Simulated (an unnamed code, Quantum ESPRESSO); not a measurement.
# honeycomb GeSe, 1 layer: capacitance across a vacuum gap, part 2 of 5

How does the Fermi level of honeycomb GeSe, 1 layer move as charge is added against a counter-electrode?

Quantum ESPRESSO 7.5; plane-wave DFT, PBE, GBRV ultrasoft pseudopotentials; geometry by the unnamed code with PAW datasets.

So far. Step 2 (Geometry from the unnamed code): Little changed from the start: no atom moved by 0.005 Å and no cell edge by 0.1 %.

### Step 3. Self-consistent run: charge -0.035 e

ESM with bc3 puts vacuum below and a metal electrode at the cell's upper end, z = c/2, which holds the counter charge and sets the zero of potential. tot_charge counts missing electrons, so a negative value adds electrons. The energies and forces that the log prints for charged cells are not used here.

Level of this step: plane-wave DFT, PBE, GBRV ultrasoft pseudopotentials (Quantum ESPRESSO 7.5).

Input file q0.in:

```
&control
  prefix = 'q0'
  outdir = './out'
  pseudo_dir = './pseudo'
  calculation = 'scf'
  tprnfor = .true.
/
&system
  ibrav = 0
  nat = 2
  ntyp = 2
  ecutwfc = 40
  ecutrho = 200
  occupations = 'smearing'
  smearing = 'fd'
  degauss = 0.004
  assume_isolated = 'esm'
  esm_bc = 'bc3'
  tot_charge = -0.035
/
&electrons
  conv_thr = 1e-08
  mixing_beta = 0.4
  electron_maxstep = 120
  mixing_mode = 'local-TF'
/
ATOMIC_SPECIES
  Se  78.9710  se_pbe_v1.uspp.F.UPF
  Ge  72.6300  ge_pbe_v1.4.uspp.F.UPF
CELL_PARAMETERS angstrom
  3.67022841342728 0.00000000000000 -0.00000000000000
  -1.83511420671364 3.17851104371948 -0.00000000000000
  -0.00000000000000 -0.00000000000000 17.45000000000000
ATOMIC_POSITIONS crystal
  Se  0.666666666667 0.333333333333 0.130586906437
  Ge  0.333333333333 0.666666666667 0.213252635110
K_POINTS automatic
  30 30 1 0 0 0
```

The run is started by

```sh
> OMP_NUM_THREADS=1 mpirun -n 4 pw.x -nk 4 -in q0.in > q0.out
```

The log of the run:

```text
Program PWSCF v.7.5 starts
[citation notice left out]

     Parallel version (MPI & OpenMP), running on       4 processor cores
     Number of MPI processes:                 4
     Threads/MPI process:                     1

     MPI processes distributed on     1 nodes
[...]
Current dimensions of program PWSCF are:
     Max number of different atomic species (ntypx) = 10
     Max number of k-points (npk) =  40000
     Max angular momentum in pseudopotentials (lmaxx) =  4
     Message from routine setup:
     using ibrav=0 with symmetry is DISCOURAGED, use correct ibrav instead

     K-points division:     npool     =       4
     Subspace diagonalization in iterative solution of the eigenvalue problem:
     a serial algorithm will be used

     G-vector sticks info
     --------------------
     sticks:   dense  smooth     PW     G-vecs:    dense   smooth      PW
     Sum         661     517    163                65633    46717    7771

     Using Slab Decomposition

     bravais-lattice index     =            0
     lattice parameter (alat)  =       6.9357  a.u.
     unit-cell volume          =    1373.7536 (a.u.)^3
     number of atoms/cell      =            2
     number of atomic types    =            2
     number of electrons       =        20.04
     number of Kohn-Sham states=           14
     kinetic-energy cutoff     =      40.0000  Ry
     charge density cutoff     =     200.0000  Ry
     scf convergence threshold =      1.0E-08
     mixing beta               =       0.4000
     number of iterations used =            8  local-TF  mixing
     Exchange-correlation=  SLA  PW   PBX  PBC
                           (   1   4   3   4   0   0   0)

     Effective Screening Medium Method
     =================================
     Boundary Conditions: Vacuum-Slab-Metal
     total charge in unit cell        =  -0.0350
     grid points for fit at edges     =        4

     celldm(1)=   6.935727  celldm(2)=   0.000000  celldm(3)=   0.000000
     celldm(4)=   0.000000  celldm(5)=   0.000000  celldm(6)=   0.000000

     crystal axes: (cart. coord. in units of alat)
               a(1) = (   1.000000   0.000000  -0.000000 )
               a(2) = (  -0.500000   0.866025  -0.000000 )
               a(3) = (  -0.000000  -0.000000   4.754472 )

     reciprocal axes: (cart. coord. in units 2 pi/alat)
               b(1) = (  1.000000  0.577350  0.000000 )
               b(2) = (  0.000000  1.154701  0.000000 )
               b(3) = (  0.000000  0.000000  0.210328 )

     PseudoPot. # 1 for Se read from file:
     ./pseudo/se_pbe_v1.uspp.F.UPF
     Pseudo is Ultrasoft + core correction, Zval =  6.0
     Generated by new atomic code, or converted to UPF format
     Using radial grid of  877 points,  6 beta functions with:
                l(1) =   0
                l(2) =   0
                l(3) =   1
                l(4) =   1
                l(5) =   2
                l(6) =   2
     Q(r) pseudized with  8 coefficients,  rinner =    1.300   1.300   1.300
                                                       1.300   1.300

     PseudoPot. # 2 for Ge read from file:
     ./pseudo/ge_pbe_v1.4.uspp.F.UPF
     Pseudo is Ultrasoft + core correction, Zval = 14.0
     Generated by new atomic code, or converted to UPF format
     Using radial grid of  873 points,  6 beta functions with:
                l(1) =   0
                l(2) =   0
                l(3) =   1
                l(4) =   1
                l(5) =   2
                l(6) =   2
     Q(r) pseudized with  8 coefficients,  rinner =    1.400   1.400   1.400
                                                       1.400   1.400

     atomic species   valence    mass     pseudopotential
     Se                6.00    78.97100     Se( 1.00)
     Ge               14.00    72.63000     Ge( 1.00)

      6 Sym. Ops. (no inversion) found

   Cartesian axes

     site n.     atom                  positions (alat units)
         1        Se     tau(   1) = (   0.5000000   0.2886751   0.6208719  )
         2        Ge     tau(   2) = (  -0.0000000   0.5773503   1.0139038  )

     number of k points=    91  Fermi-Dirac smearing, width (Ry)=  0.0040
                       cart. coord. in units 2pi/alat
        k(    1) = (   0.0000000   0.0000000   0.0000000), wk =   0.0022222
        k(    2) = (   0.0000000   0.0384900   0.0000000), wk =   0.0133333
        k(    3) = (   0.0000000   0.0769800   0.0000000), wk =   0.0133333
        k(    4) = (   0.0000000   0.1154701   0.0000000), wk =   0.0133333
        k(    5) = (   0.0000000   0.1539601   0.0000000), wk =   0.0133333
        k(    6) = (   0.0000000   0.1924501   0.0000000), wk =   0.0133333
        k(    7) = (   0.0000000   0.2309401   0.0000000), wk =   0.0133333
        k(    8) = (   0.0000000   0.2694301   0.0000000), wk =   0.0133333
        k(    9) = (   0.0000000   0.3079201   0.0000000), wk =   0.0133333
        k(   10) = (   0.0000000   0.3464102   0.0000000), wk =   0.0133333
[...]
k(   91) = (   0.3333333   0.5773503   0.0000000), wk =   0.0044444

     Dense  grid:    65633 G-vectors     FFT dimensions: (  32,  32, 150)

     Smooth grid:    46717 G-vectors     FFT dimensions: (  27,  27, 135)

     Initial potential from superposition of free atoms

     starting charge      19.9991, renormalised to      20.0350

     negative rho (up, down):  2.156E-04 0.000E+00
     Starting wfcs are   13 randomized atomic wfcs +    1 random wfcs

     Self-consistent Calculation

     iteration #  1     ecut=    40.00 Ry     beta= 0.40
     Davidson diagonalization with overlap
     c_bands:  1 eigenvalues not converged
     c_bands:  1 eigenvalues not converged
     c_bands:  1 eigenvalues not converged
     c_bands:  1 eigenvalues not converged
     ethr =  1.00E-02,  avg # of iterations = 16.7

     Threshold (ethr) on eigenvalues was too large:
     Diagonalizing with lowered threshold

     Davidson diagonalization with overlap
     c_bands:  1 eigenvalues not converged
     c_bands:  1 eigenvalues not converged
     ethr =  1.75E-04,  avg # of iterations = 15.6

     negative rho (up, down):  5.689E-05 0.000E+00

     total energy              =    -257.28563576 Ry
     estimated scf accuracy    <       0.02708358 Ry

     iteration #  2     ecut=    40.00 Ry     beta= 0.40
[...]
negative rho (up, down):  5.030E-05 0.000E+00

[...]
total energy              =    -257.28128525 Ry
     estimated scf accuracy    <       0.01397335 Ry

     iteration #  3     ecut=    40.00 Ry     beta= 0.40
[...]
c_bands:  1 eigenvalues not converged
[...]
negative rho (up, down):  3.424E-05 0.000E+00

[...]
total energy              =    -257.28471435 Ry
     estimated scf accuracy    <       0.00195008 Ry

     iteration #  4     ecut=    40.00 Ry     beta= 0.40
[...]
c_bands:  1 eigenvalues not converged
     c_bands:  1 eigenvalues not converged
     c_bands:  1 eigenvalues not converged
     c_bands:  1 eigenvalues not converged
     c_bands:  1 eigenvalues not converged
     c_bands:  1 eigenvalues not converged
     c_bands:  1 eigenvalues not converged
     c_bands:  1 eigenvalues not converged
     c_bands:  1 eigenvalues not converged
     c_bands:  1 eigenvalues not converged
[...]
negative rho (up, down):  2.951E-05 0.000E+00

[...]
total energy              =    -257.28632271 Ry
     estimated scf accuracy    <       0.00062769 Ry

     iteration #  5     ecut=    40.00 Ry     beta= 0.40
[...]
c_bands:  1 eigenvalues not converged
     c_bands:  1 eigenvalues not converged
     c_bands:  1 eigenvalues not converged
     c_bands:  1 eigenvalues not converged
     c_bands:  1 eigenvalues not converged
[...]
negative rho (up, down):  1.725E-05 0.000E+00

[...]
total energy              =    -257.28650823 Ry
     estimated scf accuracy    <       0.00021578 Ry

     iteration #  6     ecut=    40.00 Ry     beta= 0.40
[...]
c_bands:  1 eigenvalues not converged
     c_bands:  2 eigenvalues not converged
     c_bands:  1 eigenvalues not converged
[...]
negative rho (up, down):  8.536E-06 0.000E+00

[...]
total energy              =    -257.28667178 Ry
     estimated scf accuracy    <       0.00007316 Ry

     iteration #  7     ecut=    40.00 Ry     beta= 0.40
[...]
negative rho (up, down):  6.275E-06 0.000E+00

[...]
total energy              =    -257.28677727 Ry
     estimated scf accuracy    <       0.00002367 Ry

     iteration #  8     ecut=    40.00 Ry     beta= 0.40
[...]
c_bands:  1 eigenvalues not converged
     c_bands:  1 eigenvalues not converged
[...]
negative rho (up, down):  1.666E-05 0.000E+00

[...]
total energy              =    -257.28677516 Ry
     estimated scf accuracy    <       0.00001238 Ry

     iteration #  9     ecut=    40.00 Ry     beta= 0.40
[...]
negative rho (up, down):  5.173E-05 0.000E+00

[...]
total energy              =    -257.28676929 Ry
     estimated scf accuracy    <       0.00001016 Ry

     iteration # 10     ecut=    40.00 Ry     beta= 0.40
[...]
negative rho (up, down):  1.042E-04 0.000E+00

[...]
total energy              =    -257.28675127 Ry
     estimated scf accuracy    <       0.00000516 Ry

     iteration # 11     ecut=    40.00 Ry     beta= 0.40
[...]
negative rho (up, down):  2.596E-04 0.000E+00

[...]
total energy              =    -257.28669623 Ry
     estimated scf accuracy    <       0.00000218 Ry

     iteration # 12     ecut=    40.00 Ry     beta= 0.40
[...]
negative rho (up, down):  2.367E-04 0.000E+00

[...]
total energy              =    -257.28669309 Ry
     estimated scf accuracy    <       0.00000016 Ry

     iteration # 13     ecut=    40.00 Ry     beta= 0.40
[...]
negative rho (up, down):  2.065E-04 0.000E+00

[...]
total energy              =    -257.28668064 Ry
     estimated scf accuracy    <       0.00000007 Ry

     iteration # 14     ecut=    40.00 Ry     beta= 0.40
[...]
c_bands:  1 eigenvalues not converged
[...]
negative rho (up, down):  2.177E-04 0.000E+00

[...]
total energy              =    -257.28665895 Ry
     estimated scf accuracy    <       0.00000003 Ry

     iteration # 15     ecut=    40.00 Ry     beta= 0.40
[...]
negative rho (up, down):  2.160E-04 0.000E+00

[...]
End of self-consistent calculation

          k = 0.0000 0.0000 0.0000 (  5773 PWs)   bands (ev):

   -27.2793 -27.2793 -27.2322 -27.2322 -27.2198 -16.9804 -10.0081  -3.9707
    -3.7670  -3.7670  -1.2838   0.8440   0.9145   0.9145

          k = 0.0000 0.0385 0.0000 (  5761 PWs)   bands (ev):

   -27.2794 -27.2792 -27.2323 -27.2323 -27.2197 -16.9691 -10.0045  -4.0160
    -3.8330  -3.7892  -1.1890   0.8533   0.8769   0.9359

          k = 0.0000 0.0770 0.0000 (  5790 PWs)   bands (ev):

   -27.2795 -27.2787 -27.2327 -27.2323 -27.2195 -16.9353  -9.9944  -4.2628
    -3.8686  -3.8535  -0.9692   0.7286   0.9422   0.9957

          k = 0.0000 0.1155 0.0000 (  5812 PWs)   bands (ev):

   -27.2797 -27.2780 -27.2332 -27.2324 -27.2191 -16.8796  -9.9804  -4.6464
    -3.9529  -3.8513  -0.7549   0.5936   1.0649   1.0831

          k = 0.0000 0.1540 0.0000 (  5826 PWs)   bands (ev):

   -27.2800 -27.2771 -27.2338 -27.2325 -27.2185 -16.8028  -9.9671  -5.0684
    -4.0782  -3.8205  -0.6739   0.5485   1.1829   1.2317

          k = 0.0000 0.1925 0.0000 (  5820 PWs)   bands (ev):

   -27.2804 -27.2759 -27.2346 -27.2327 -27.2178 -16.7063  -9.9611  -5.4842
    -4.2194  -3.7886  -0.7651   0.6241   1.2792   1.4277

[...]
the Fermi energy is    -1.4548 ev

!    total energy              =    -257.28665596 Ry
     estimated scf accuracy    <          4.0E-09 Ry
     smearing contrib. (-TS)   =      -0.00038355 Ry
     internal energy E=F+TS    =    -257.28627241 Ry

     The total energy is F=E-TS. E is the sum of the following terms:
     one-electron contribution =   -2407.38888923 Ry
     hartree contribution      =    1212.15871523 Ry
     xc contribution           =     -87.88632700 Ry
     ewald contribution        =    1025.83022859 Ry

     convergence has been achieved in  15 iterations

     negative rho (up, down):  2.160E-04 0.000E+00

     Forces acting on atoms (cartesian axes, Ry/au):

     atom    1 type  1   force =     0.00000000    0.00000000    0.00140471
     atom    2 type  2   force =     0.00000000    0.00000000   -0.00140296

     Total force =     0.001985     Total SCF correction =     0.000379
     SCF correction compared to forces is large: reduce conv_thr to get better values

[...]
=------------------------------------------------------------------------------=
   JOB DONE.
=------------------------------------------------------------------------------=
[...]
```

Read from the output:

- Fermi energy: -1.455 eV
- vacuum line at the lower end of the cell, over the Fermi level: 3.843 eV
- slope of the potential above: -0.5391 eV/Å
- vacuum line at the upper end of the cell, over the Fermi level: 1.456 eV

Electrostatic potential energy of an electron; zero at the Fermi level. Potential energy, planar mean against z:

```
z (Å)  potential energy, planar mean (eV)
   -8                                3.84
   -7                                3.84
   -6                                3.84
   -5                                3.84
   -4                                3.84
   -3                                3.84
   -2                                3.84
   -1                                3.84
    0                                3.78
    1                                2.81
    2                               -10.8
    3                               -6.83
    4                               -7.40
    5                                1.97
    6                                2.79
    7                                2.38
    8                                1.85
```

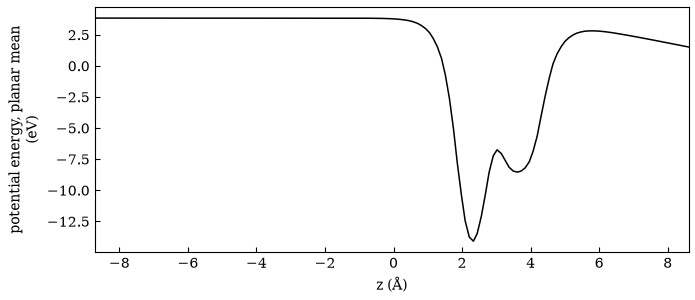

Potential energy, planar mean against z.

The run needed 15 iterations to bring the estimated error under 1e-08 Ry.

Inside the slab this potential holds the local part of the pseudopotentials, which can be repulsive at the nuclei; only its value in the vacuum has a meaning of its own.

Gauss's law asks for a slope of 180.95 q/A = -0.543 eV/Å in the gap; the run gives -0.539.

### Step 4. SCF with pw.x: charge -0.0175 e

The charge is stepped; where the run before has converged, its density is the start.

q1.in is the input of step 3 with these lines changed:

```diff
@@ -1,3 +1,3 @@
 &control
-  prefix = 'q0'
+  prefix = 'q1'
   outdir = './out'
@@ -18,3 +18,3 @@
   esm_bc = 'bc3'
-  tot_charge = -0.035
+  tot_charge = -0.0175
 /
@@ -25,2 +25,3 @@
   mixing_mode = 'local-TF'
+  startingpot = 'file'
 /
```

The run is started by

```sh
> cp -r out/q0.save out/q1.save
> OMP_NUM_THREADS=1 mpirun -n 4 pw.x -nk 4 -in q1.in > q1.out
```

The log of the run:

```text
[banner, memory and clock lines left out]
Program PWSCF v.7.5 starts
[...]
Message from routine setup:
[...]
number of electrons       =        20.02
     number of Kohn-Sham states=           14
     kinetic-energy cutoff     =      40.0000  Ry
     charge density cutoff     =     200.0000  Ry
[...]
number of k points=    91  Fermi-Dirac smearing, width (Ry)=  0.0040
[...]
Dense  grid:    65633 G-vectors     FFT dimensions: (  32,  32, 150)
[...]
The initial density is read from file :
[...]
negative rho (up, down):  2.158E-04 0.000E+00
     Starting wfcs are   13 randomized atomic wfcs +    1 random wfcs
[...]
negative rho (up, down):  1.722E-04 0.000E+00
[...]
estimated scf accuracy    <       0.00391949 Ry
[...]
negative rho (up, down):  1.618E-04 0.000E+00
[...]
estimated scf accuracy    <       0.00185664 Ry
[...]
negative rho (up, down):  8.357E-05 0.000E+00
[...]
estimated scf accuracy    <       0.00017891 Ry
[...]
negative rho (up, down):  8.052E-05 0.000E+00
[...]
estimated scf accuracy    <       0.00010896 Ry
[...]
negative rho (up, down):  4.956E-05 0.000E+00
[...]
estimated scf accuracy    <       0.00007632 Ry
[...]
negative rho (up, down):  3.764E-05 0.000E+00
[...]
estimated scf accuracy    <       0.00001140 Ry
[...]
negative rho (up, down):  4.264E-05 0.000E+00
[...]
estimated scf accuracy    <       0.00000565 Ry
[...]
negative rho (up, down):  1.148E-04 0.000E+00
[...]
estimated scf accuracy    <       0.00000405 Ry
[...]
negative rho (up, down):  1.177E-04 0.000E+00
[...]
estimated scf accuracy    <       0.00000174 Ry
[...]
negative rho (up, down):  1.925E-04 0.000E+00
[...]
estimated scf accuracy    <       0.00000080 Ry
[...]
negative rho (up, down):  1.926E-04 0.000E+00
[...]
estimated scf accuracy    <       0.00000070 Ry
[...]
negative rho (up, down):  2.042E-04 0.000E+00
[...]
estimated scf accuracy    <       0.00000076 Ry
[...]
negative rho (up, down):  2.136E-04 0.000E+00
[...]
estimated scf accuracy    <       0.00000018 Ry
[...]
negative rho (up, down):  2.122E-04 0.000E+00
[...]
estimated scf accuracy    <       0.00000002 Ry
[...]
negative rho (up, down):  2.233E-04 0.000E+00
[...]
the Fermi energy is    -2.4188 ev
!    total energy              =    -257.28403281 Ry
     estimated scf accuracy    <          5.6E-09 Ry
     smearing contrib. (-TS)   =      -0.00023969 Ry
     internal energy E=F+TS    =    -257.28379312 Ry
[...]
one-electron contribution =   -2406.00342186 Ry
     hartree contribution      =    1210.77005179 Ry
     xc contribution           =     -87.88065163 Ry
     ewald contribution        =    1025.83022859 Ry
     convergence has been achieved in  15 iterations
     negative rho (up, down):  2.233E-04 0.000E+00
[...]
Total force =     0.000582     Total SCF correction =     0.000067
[...]
```

Numbers from this step:

- Fermi energy: -2.419 eV
- vacuum line at the lower end of the cell, over the Fermi level: 3.862 eV
- slope of the potential above: -0.2692 eV/Å
- vacuum line at the upper end of the cell, over the Fermi level: 2.420 eV

The electrode's potential over the Fermi level goes from 1.456 to 2.420 eV, the far face's from 3.843 to 3.862 eV.

(Continued in part 3 of 5.)

[Logs are printed without paths, hosts, clocks, repeated set-up lines and the standing remarks that a program may print on its own settings, such as how far it seeks lower states.]

[Hosts, paths, dates, database ids (printed as entryN), source tags and the programs' standing remarks are cut or masked in the printed files.]

[Maps of the electrostatic potential energy from the unnamed code leave out the sawtooth potential of an applied field or a dipole correction, so their vacuum need not be flat; planar profiles and work functions include it.]
